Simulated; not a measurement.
## Geometry relaxation of Ti

System: Ti (P6/mmm, 3 atoms in the cell).
Method: DFT, PBE, plane waves, PAW.

The run did not end well. Figures and captions count atoms from 1; the log counts them from 0 in places.

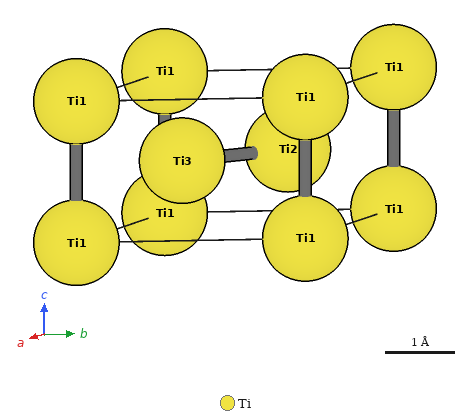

Figure 1. The starting structure (ball-and-stick view of the cell of the calculation, seen slightly off an axis; atoms are numbered from 1 in the order of the input).

**Input**
```yaml
crystal:
  lattice:
    - [3.3760902029, 0.0, 0.0]
    - [-1.6880451014, 2.9237798812, 0.0]
    - [0.0, 0.0, 2.0868400752]
  atoms:
    - { symbol: Ti, position: [0.0, 0.0, 0.0] }
    - { symbol: Ti, position: [0.3333333333, 0.6666666667, 0.5] }
    - { symbol: Ti, position: [0.6666666667, 0.3333333333, 0.5] }
  symmetry: { detect: false }
kpoints:
  mp_grid: { grid: [9, 9, 12], shift: [0.5, 0.5, 0.5] }
scf:
  occupations: { method: fermi_dirac, width: 0.1 }
hamiltonian:
  xc: pbe
  pseudopotentials: { kind: paw }
output:
  forces: true
  stress: true
  write_density: true
  write_potential: true
  elf: true
  volumetric_format: npy
relax:
  f_tol: 0.005
  max_steps: 30
  cell: { stress_tol: 0.75, fix: [volume] }
```

Run on 1 thread of Arm Neoverse V1, 24 GiB of memory available, shared host.

Launched with:
```bash
dft run input.yaml --threads 1 --pin off --max-ram 3072MiB --backend cpu --events-out ev --progress --plain --runs-dir out
```

**Log**
```
the start keeps a symmetry that the run doesn't impose, so 3 atoms are moved at random by 1.00e-2 Å, to let the relaxation leave a saddle point. relax.escape_saddle: false keeps them in place
Engine: dft, aarch64-unknown-linux-gnu
Pseudopotentials: kind: paw
Pseudopotential: Ti, paw, valence charge 12, recommended cutoff 420 eV (normal), Ti.paw
Functional definition: PBE
  parameter kappa = 0.804
  parameter beta = 0.06672455060314922
  exchange = pbe_x(kappa = kappa, mu = beta*pi^2/3)
  correlation = pbe_c(beta = beta)
Crystal: 3 atoms, lattice volume = 20.599 Å³
Basis set: ecut = 420 eV, 415 PW (Γ), exchange–correlation on 48×48×30 points (8 copies of the dense FFT grid, shifted against one another)
Bands: 22, of which v1, the nominal top of the filled ones, is band 18 counted from 1 (17 counted from 0)
Symmetry: 1 space group operations
k-points: 486 of 972 (time reversal used)
Non-local potential: Ti, projectors of the file, l = 0: 3, l = 1: 2, l = 2: 3, l = 3: 1
PAW form: soft (Blöchl's): semilocal exchange-correlation on the pseudo side does not see the compensation charge
PAW one-centre angular grid: Ti, 590 points (default); XC on 64 Gauss nodes
Initial density: superposition of atomic densities (neutral atoms: chi_scale 0, normalization atom), corrected by the library's trained network
Initial wavefunctions: pseudopotential atomic-orbital guess
Functional: x = pbe(κ = 0.804, μ = 0.2195149727645171), c = pbe(β = 0.06672455060314922)
SCF iter   1: F=—  HF=-7487.507681 eV  |F-HF|=—  |Δ(HF+E_count)|=         —  Δρ=4.23e-1  dr2=2.95e1  ethr=1.77e-3  ⟨swp⟩=5.0  Hψ=46674  notcnv=0
preconditioner: auto → none  [metal: Δε(μ)=0.012 eV  Ē_g=22.556 eV  σ=0.100 eV  W_gap=0.03  n_scr=6 (ndim 8)  ℏωp=44.8 eV  f_vac=0.000  D(μ)=1.26/eV (n_scr^D=8)  sad-step TF]
SCF iter   2: F=—  HF=-7480.637495 eV  |F-HF|=—  |Δ(HF+E_count)|=    6.87e0  Δρ=2.57e-1  dr2=1.33e1  ethr=1.77e-3  ⟨swp⟩=3.3  Hψ=27240  notcnv=0
SCF iter   3: F=—  HF=-7477.277140 eV  |F-HF|=—  |Δ(HF+E_count)|=    3.36e0  Δρ=4.25e-2  dr2=4.62e-1  ethr=1.77e-3  ⟨swp⟩=4.7  Hψ=30018  notcnv=0  defer=1
SCF iter   4: F=—  HF=-7477.214842 eV  |F-HF|=—  |Δ(HF+E_count)|=   6.23e-2  Δρ=5.09e-3  dr2=2.81e-3  ethr=1.28e-3  ⟨swp⟩=2.2  Hψ=16159  notcnv=0
SCF iter   5: F=—  HF=-7477.216862 eV  |F-HF|=—  |Δ(HF+E_count)|=   2.02e-3  Δρ=1.09e-3  dr2=2.91e-4  ethr=7.81e-6  ⟨swp⟩=2.2  Hψ=18753  notcnv=0  defer=1
SCF iter   6: F=—  HF=-7477.216839 eV  |F-HF|=—  |Δ(HF+E_count)|=   2.24e-5  Δρ=4.56e-4  dr2=6.57e-5  ethr=8.09e-7  ⟨swp⟩=2.0  Hψ=17723  notcnv=0
SCF iter   7: F=—  HF=-7477.216693 eV  |F-HF|=—  |Δ(HF+E_count)|=   1.47e-4  Δρ=8.91e-5  dr2=1.24e-6  ethr=1.82e-7  ⟨swp⟩=2.0  Hψ=17076  notcnv=0
SCF iter   8: F=—  HF=-7477.216693 eV  |F-HF|=—  |Δ(HF+E_count)|=   3.27e-8  Δρ=2.47e-5  dr2=1.13e-7  ethr=2.78e-10  ⟨swp⟩=9.0  Hψ=72471  notcnv=0
SCF iter   9: F=-7477.216693 eV  HF=-7477.216693 eV  |F-HF|=2.37e-9  |Δ(HF+E_count)|=   1.02e-8  Δρ=3.14e-6  dr2=2.46e-9  ethr=2.78e-10  ⟨swp⟩=8.2  Hψ=62984  notcnv=0
SCF 1 converged in 9 iterations: F = -7477.216693 eV  dr2 = 2.46e-9
  greatest PAW one-centre occupation: 1.003 electrons in one spin orbital (limit 2), on the Ti atom at site 2 (counted from 0), in its partial waves of l = 1
relax step   1: F+E_penalty+E_count = -7477.21669265 eV  Δ(F+E_penalty+E_count) = +0.000e0 eV  max|allowed force component| = 6.767e-1 eV/Å  Δτ_max = 0.0000 Å  P = +419.511 GPa  Ω = 20.599 Å³  fix = [volume]  reactions: volume +419.511 GPa  (9 SCF iters, accepted)
Initial density: handed on by an earlier stage of this run
Initial wavefunctions: those handed on with the density
iter 1 solved again at ethr=4.90e-5 eV; its pass at ethr=3.10e-3 eV (dr2=1.76e-2 eV) is discarded
SCF iter   1: F=—  HF=-7477.355586 eV  |F-HF|=—  |Δ(HF+E_count)|=         —  Δρ=9.77e-3  dr2=1.79e-2  ethr=4.90e-5  ⟨swp⟩=1.2  Hψ=67307  notcnv=0
preconditioner: auto → none  [metal: Δε(μ)=0.004 eV  Ē_g=22.883 eV  σ=0.100 eV  W_gap=0.01  n_scr=6 (ndim 8)  ℏωp=44.8 eV  f_vac=0.000  D(μ)=2.11/eV (n_scr^D=32)]
SCF iter   2: F=—  HF=-7477.351076 eV  |F-HF|=—  |Δ(HF+E_count)|=   4.51e-3  Δρ=3.40e-3  dr2=2.53e-3  ethr=4.90e-5  ⟨swp⟩=2.2  Hψ=14757  notcnv=0
SCF iter   3: F=—  HF=-7477.350582 eV  |F-HF|=—  |Δ(HF+E_count)|=   4.94e-4  Δρ=6.54e-4  dr2=1.22e-4  ethr=7.04e-6  ⟨swp⟩=2.1  Hψ=14085  notcnv=0
SCF iter   4: F=—  HF=-7477.350418 eV  |F-HF|=—  |Δ(HF+E_count)|=   1.64e-4  Δρ=2.09e-4  dr2=7.00e-6  ethr=3.38e-7  ⟨swp⟩=2.1  Hψ=16516  notcnv=0
iter 5 did not close the SCF: its close was put off for the readings that it lacked (scf_convergence_deferred on its scf_iter line)
SCF iter   5: F=-7477.350417 eV  HF=-7477.350417 eV  |F-HF|=9.04e-9  |Δ(HF+E_count)|=   8.88e-7  Δρ=3.21e-5  dr2=5.15e-8  ethr=1.94e-8  ⟨swp⟩=2.1  Hψ=13801  notcnv=0
SCF iter   6: F=-7477.350417 eV  HF=-7477.350417 eV  |F-HF|=8.79e-10  |Δ(HF+E_count)|=   1.48e-8  Δρ=7.93e-6  dr2=3.59e-9  ethr=1.43e-10  ⟨swp⟩=5.9  Hψ=65866  notcnv=0
SCF 2 converged in 6 iterations: F = -7477.350417 eV  dr2 = 3.59e-9
  greatest PAW one-centre occupation: 1.002 electrons in one spin orbital (limit 2), on the Ti atom at site 2 (counted from 0), in its partial waves of l = 1
relax step   2: F+E_penalty+E_count = -7477.35041686 eV  Δ(F+E_penalty+E_count) = -1.337e-1 eV  max|allowed force component| = 4.247e-1 eV/Å  Δτ_max = 0.0048 Å  P = +415.216 GPa  Ω = 20.599 Å³  energy of the carried Pulay correction = +4.724e-17 eV  fix = [volume]  reactions: volume +415.216 GPa  (6 SCF iters, dr2 threshold 3.00e-7 eV, accepted)
Basis set: ecut = 420 eV, 397 PW (Γ), exchange–correlation on 48×48×30 points (8 copies of the dense FFT grid, shifted against one another)
iter 1 solved again at ethr=2.10e-4 eV; its pass at ethr=3.10e-3 eV (dr2=7.55e-2 eV) is discarded
SCF iter   1: F=—  HF=-7477.639116 eV  |F-HF|=—  |Δ(HF+E_count)|=         —  Δρ=2.15e-2  dr2=7.74e-2  ethr=2.10e-4  ⟨swp⟩=1.0  Hψ=71347  notcnv=0
preconditioner: auto → none  [metal: Δε(μ)=0.001 eV  Ē_g=23.013 eV  σ=0.100 eV  W_gap=0.00  n_scr=6 (ndim 8)  ℏωp=44.8 eV  f_vac=0.000  D(μ)=1.98/eV (n_scr^D=32)]
SCF iter   2: F=—  HF=-7477.616071 eV  |F-HF|=—  |Δ(HF+E_count)|=   2.30e-2  Δρ=6.97e-3  dr2=9.67e-3  ethr=2.10e-4  ⟨swp⟩=2.4  Hψ=16811  notcnv=0
SCF iter   3: F=—  HF=-7477.613793 eV  |F-HF|=—  |Δ(HF+E_count)|=   2.28e-3  Δρ=9.03e-4  dr2=1.32e-4  ethr=2.68e-5  ⟨swp⟩=2.2  Hψ=14248  notcnv=0
SCF iter   4: F=—  HF=-7477.613650 eV  |F-HF|=—  |Δ(HF+E_count)|=   1.43e-4  Δρ=2.75e-4  dr2=1.46e-5  ethr=3.68e-7  ⟨swp⟩=2.2  Hψ=17174  notcnv=0
SCF iter   5: F=—  HF=-7477.613646 eV  |F-HF|=—  |Δ(HF+E_count)|=   3.79e-6  Δρ=8.39e-5  dr2=5.08e-7  ethr=4.07e-8  ⟨swp⟩=2.0  Hψ=16995  notcnv=0
SCF iter   6: F=-7477.613646 eV  HF=-7477.613646 eV  |F-HF|=7.13e-9  |Δ(HF+E_count)|=   9.25e-8  Δρ=1.79e-5  dr2=1.85e-8  ethr=8.33e-10  ⟨swp⟩=8.7  Hψ=70422  notcnv=0
SCF 3 converged in 6 iterations: F = -7477.613646 eV  dr2 = 1.85e-8
  greatest PAW one-centre occupation: 1.003 electrons in one spin orbital (limit 2), on the Ti atom at site 1 (counted from 0), in its partial waves of l = 1
relax step   3: F+E_penalty+E_count = -7477.61364634 eV  Δ(F+E_penalty+E_count) = -2.632e-1 eV  max|allowed force component| = 4.188e-1 eV/Å  Δτ_max = 0.0022 Å  P = +406.351 GPa  Ω = 20.599 Å³  energy of the carried Pulay correction = -1.181e-17 eV  fix = [volume]  reactions: volume +406.351 GPa  (6 SCF iters, dr2 threshold 3.00e-7 eV, accepted)
Basis set: ecut = 420 eV, 387 PW (Γ), exchange–correlation on 48×48×30 points (8 copies of the dense FFT grid, shifted against one another)
iter 1 solved again at ethr=1.36e-4 eV; its pass at ethr=3.10e-3 eV (dr2=4.90e-2 eV) is discarded
SCF iter   1: F=—  HF=-7477.657040 eV  |F-HF|=—  |Δ(HF+E_count)|=         —  Δρ=1.68e-2  dr2=5.04e-2  ethr=1.36e-4  ⟨swp⟩=1.1  Hψ=72823  notcnv=0
preconditioner: auto → none  [metal: Δε(μ)=0.005 eV  Ē_g=23.154 eV  σ=0.100 eV  W_gap=0.01  n_scr=6 (ndim 8)  ℏωp=44.8 eV  f_vac=0.000  D(μ)=1.85/eV (n_scr^D=26)]
SCF iter   2: F=—  HF=-7477.639972 eV  |F-HF|=—  |Δ(HF+E_count)|=   1.71e-2  Δρ=5.39e-3  dr2=4.68e-3  ethr=1.36e-4  ⟨swp⟩=2.6  Hψ=19445  notcnv=0
SCF iter   3: F=—  HF=-7477.638881 eV  |F-HF|=—  |Δ(HF+E_count)|=   1.09e-3  Δρ=1.94e-3  dr2=6.03e-4  ethr=1.30e-5  ⟨swp⟩=2.5  Hψ=18043  notcnv=0
SCF iter   4: F=—  HF=-7477.638777 eV  |F-HF|=—  |Δ(HF+E_count)|=   1.04e-4  Δρ=5.45e-4  dr2=1.98e-5  ethr=1.68e-6  ⟨swp⟩=2.4  Hψ=16498  notcnv=0
SCF iter   5: F=—  HF=-7477.638645 eV  |F-HF|=—  |Δ(HF+E_count)|=   1.33e-4  Δρ=8.46e-5  dr2=5.22e-7  ethr=5.51e-8  ⟨swp⟩=2.1  Hψ=15040  notcnv=0
SCF iter   6: F=-7477.638645 eV  HF=-7477.638645 eV  |F-HF|=7.41e-8  |Δ(HF+E_count)|=   1.00e-7  Δρ=2.21e-5  dr2=1.02e-7  ethr=8.33e-10  ⟨swp⟩=9.1  Hψ=76309  notcnv=0
SCF 4 converged in 6 iterations: F = -7477.638645 eV  dr2 = 1.02e-7
  greatest PAW one-centre occupation: 1.004 electrons in one spin orbital (limit 2), on the Ti atom at site 0 (counted from 0), in its partial waves of l = 1
relax step   4: F+E_penalty+E_count = -7477.63864462 eV  Δ(F+E_penalty+E_count) = -2.500e-2 eV  max|allowed force component| = 6.805e-1 eV/Å  Δτ_max = 0.0174 Å  P = +409.041 GPa  Ω = 20.599 Å³  energy of the carried Pulay correction = +2.362e-17 eV  fix = [volume]  reactions: volume +409.041 GPa  (6 SCF iters, dr2 threshold 3.00e-7 eV, accepted)
```

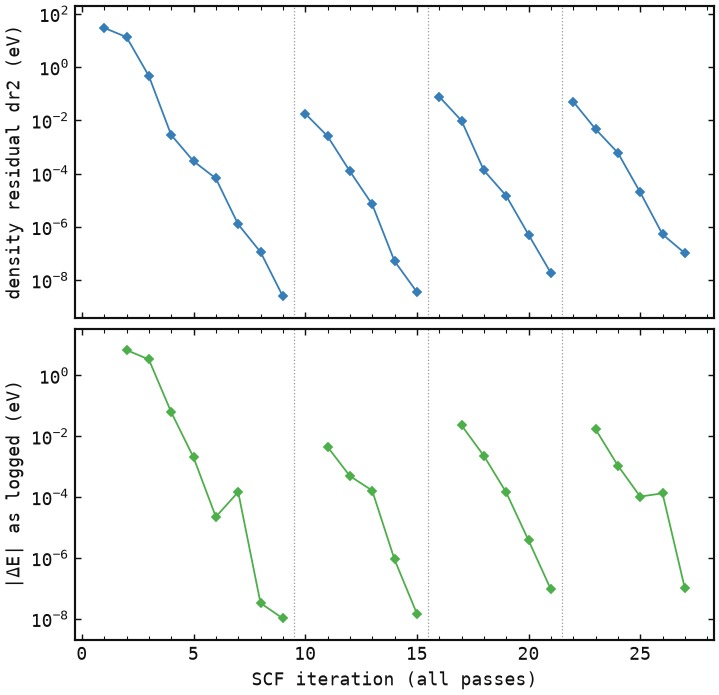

Figure 2. Convergence of the self-consistent field: density residual dr2 and size of the energy change against the SCF iteration. The dotted lines part the SCF passes of the relaxation: geometry steps, rejected trials and re-solves on a re-selected basis. The passes take 9, 6, 6 and 6 iterations.

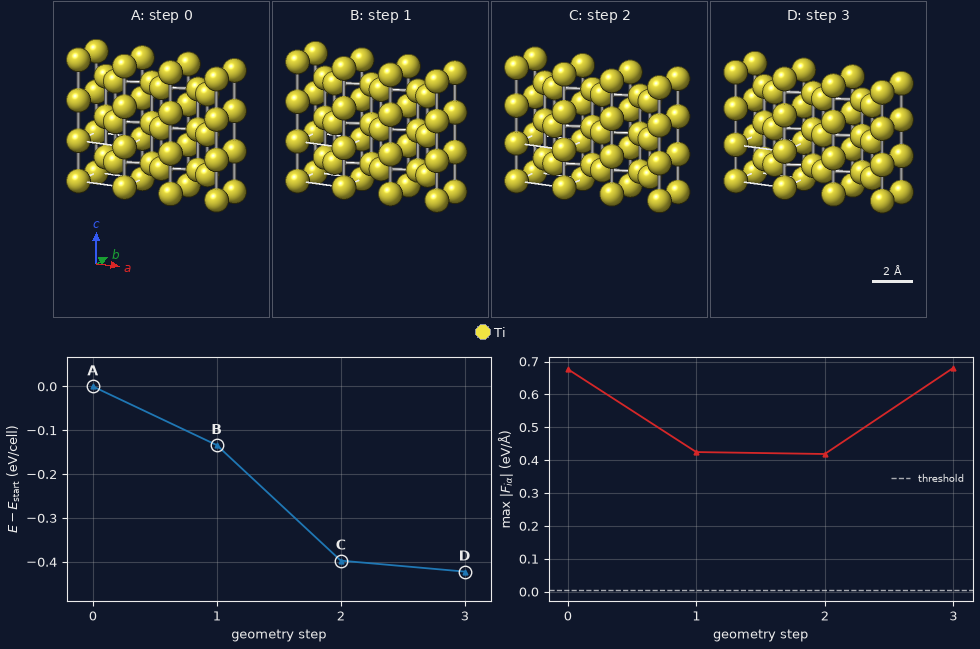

Figure 3. Frames of the relaxation (ball-and-stick view of the cell of the calculation, repeated 3 × 1 × 3, seen slightly off an axis) above the curves, on which the letters mark them (the first geometry is step 0 here and step 1 in the log).

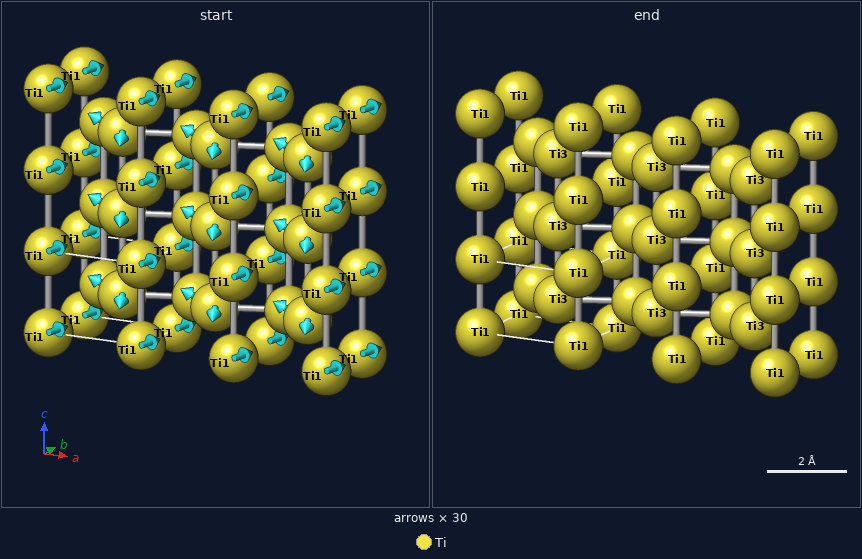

Figure 4. Before (left) and after (right) the relaxation, at one scale (ball-and-stick view of the cell of the calculation, repeated 3 × 1 × 3, seen slightly off an axis). The teal arrows give the displacements (without the part carried along by the change of the cell), magnified 30 times. The run was cut off at its time limit before the relaxation converged, so the last structure is only a point on the way. The energy falls by 0.422 eV per cell of the calculation in 3 geometry steps. The largest force component goes from 0.68 to 0.68 eV/Å. Pressure: 419.51 GPa at the start and 409.04 GPa at the end. Ti1 moves most relative to the cell: 0.024 Å. The drawn cell changes at constant volume: a 3.376 → 3.556 Å (+5.3 %), b 3.376 → 3.550 Å (+5.2 %), c 2.087 → 1.870 Å (−10.4 %), γ 120.0° → 119.3°. Distances before and after: Ti1–Ti1 2.087 → 1.870 Å, Ti2–Ti3 1.949 → 2.067 Å. The space group stays P1 (No. 1). (Atoms are counted from 1 in the order of the input.)

```
Step cancelled. What follows is not a result of the run: it is the report of the last solve that finished, which converged after 6 SCF iterations.
Free energy (F): -7477.638645 eV
Harris-Foulkes:  -7477.638645 eV  (|F-HF|=7.41e-8)
Internal energy: -7477.579188 eV  (E = F + TS)
E sigma→0 (E₀):  -7477.608916 eV
Entropy (-TS):   -0.059457 eV (-19.819 meV/atom)
Fermi energy:    35.354229 eV
--- Per-component energies (eV) ---
  E_band       = 313.618888
  E_kinetic    = 937.442982
  E_local      = -832.928018  (includes V_loc(G=0)·N_el)
  E_nonlocal   = 59.801757
  E_hartree    = 559.780944
  E_xc         = -318.396329
  E_vxc        = -401.533600  (∫ρ·V_xc dr)
  E_paw        = -3178.175262  (= ΣΔE_a)
  E_vpaw       = -568.725118  (= ΣTr[D̂ρ^β])
  E_aug_tail   = 0.000590  (compensation charges beyond the density's cutoff)
  E_ewald      = -4705.105852
  E_smearing   = -0.059457  (= −TS)
  E_closure    = 0.000000  (closes the sum)
  Σ components = -7477.638645   (vs F -7477.638645, Δ=0.00e0)
--- Forces (eV/Å), atoms counted from 1 ---
  atom   1  Ti    -0.05237750    -0.68047753     0.00703679
  atom   2  Ti     0.26675499     0.39245511     0.26852704
  atom   3  Ti    -0.21439502     0.28802053    -0.27556461
  max |Σ_I F_I| component: 1.75e-5 eV/Å
--- Stress (GPa, compression-positive) ---
      403.691148      -2.268316      -0.013110
       -2.268316     401.934979       0.016728
       -0.013109       0.016727     419.840979
  P = ⅓ Tr σ = 408.4890 GPa (4084.890 kbar)
--- Band table (eV; the first three rows and the last of 486) ---
  k-point 0: bands = ["-23.4936", "-20.7935", "-20.7901", "-0.3737", "-0.3055", "1.0615", "1.1754", "5.2309", "5.5454", "6.6415", "7.7453", "7.8387", "30.5483", "31.3567", "33.7368", "33.8060", "34.6481", "35.1451", "35.5414", "36.2036", "36.3961", "36.7698"]
  k-point 1: bands = ["-23.1671", "-20.5415", "-20.5131", "-0.1123", "-0.0381", "1.3167", "1.4288", "5.1374", "5.2788", "5.5936", "6.4340", "6.4851", "31.3964", "32.7334", "33.2989", "33.3911", "35.0045", "35.4021", "36.1567", "36.3985", "37.0284", "37.1044"]
  k-point 2: bands = ["-22.5489", "-20.0916", "-19.9963", "0.3640", "0.4542", "1.7923", "1.8769", "2.9036", "4.2190", "4.3683", "5.4553", "5.6498", "31.8644", "31.9820", "32.3382", "33.5915", "33.9385", "35.4957", "36.5812", "37.2430", "38.1880", "38.4118"]
  k-point 485: bands = ["-19.5631", "-19.0133", "-18.8482", "-2.1129", "-1.9017", "-1.2291", "1.4999", "3.2790", "3.9050", "4.3104", "4.7381", "5.6296", "28.6164", "28.6591", "30.3676", "30.5085", "33.2629", "33.4892", "34.1727", "37.5435", "37.8138", "40.0568"]
End of that report.
Error: SIGTERM received: cancelled by the caller after 4 completed ionic steps
```

**Trajectory as extended XYZ (Å, eV, eV/Å), 4 frames, from step=1 to step=4**
```
3
Lattice="3.3761 0.0000 0.0000 -1.6880 2.9238 0.0000 0.0000 0.0000 2.0868" Properties=species:S:1:pos:R:3:forces:R:3 step=1 energy=-7477.21669 pressure_GPa=419.51
Ti    0.0009   -0.0097   -0.0021   -0.0677   0.6767  -0.0006
Ti    0.0019    1.9580    1.0477   -0.1297  -0.3589   0.0144
Ti    1.6837    0.9829    1.0470    0.1974  -0.3178  -0.0138
3
Lattice="3.4069 -0.0003 0.0000 -1.7037 2.9502 -0.0001 0.0000 -0.0001 2.0496" Properties=species:S:1:pos:R:3:forces:R:3 step=2 energy=-7477.35042 pressure_GPa=415.22
Ti    0.0004   -0.0050   -0.0021   -0.0460   0.4247   0.0045
Ti    0.0008    1.9729    1.0292   -0.0750  -0.2232   0.0195
Ti    1.7004    0.9893    1.0281    0.1210  -0.2015  -0.0240
3
Lattice="3.4899 0.0038 0.0000 -1.7417 3.0230 -0.0004 0.0000 -0.0003 1.9513" Properties=species:S:1:pos:R:3:forces:R:3 step=3 energy=-7477.61365 pressure_GPa=406.35
Ti   -0.0002   -0.0044   -0.0016   -0.0130   0.4188   0.0301
Ti    0.0042    2.0227    0.9812   -0.1221  -0.2248   0.0614
Ti    1.7426    1.0158    0.9768    0.1351  -0.1940  -0.0916
3
Lattice="3.5557 0.0244 -0.0002 -1.7567 3.0851 -0.0005 -0.0001 -0.0004 1.8705" Properties=species:S:1:pos:R:3:forces:R:3 step=4 energy=-7477.63864 pressure_GPa=409.04
Ti    0.0004    0.0136    0.0014   -0.0524  -0.6805   0.0070
Ti    0.0093    2.0610    0.9467    0.2668   0.3925   0.2685
Ti    1.7877    1.0424    0.9268   -0.2144   0.2880  -0.2756
```

**Outcome**

```csv
quantity,value
outcome,stopped at the time limit
space group (tolerance 0.01 Å),P6/mmm (191) → P1 (1)
final cell,"a = 3.556 Å, b = 3.550 Å, c = 1.870 Å, α = 90.02°, β = 90.01°, γ = 119.26°"
wall time,2.1 min
peak memory,0.53 GiB
```

Settings chosen away from the usual ones: kpoints.mp_grid.shift = [0.5, 0.5, 0.5], crystal.symmetry = {"detect": false}. The run was cut off by its time limit, so the output is incomplete. Notes on the run: cancelled by the caller after 4 completed ionic steps.
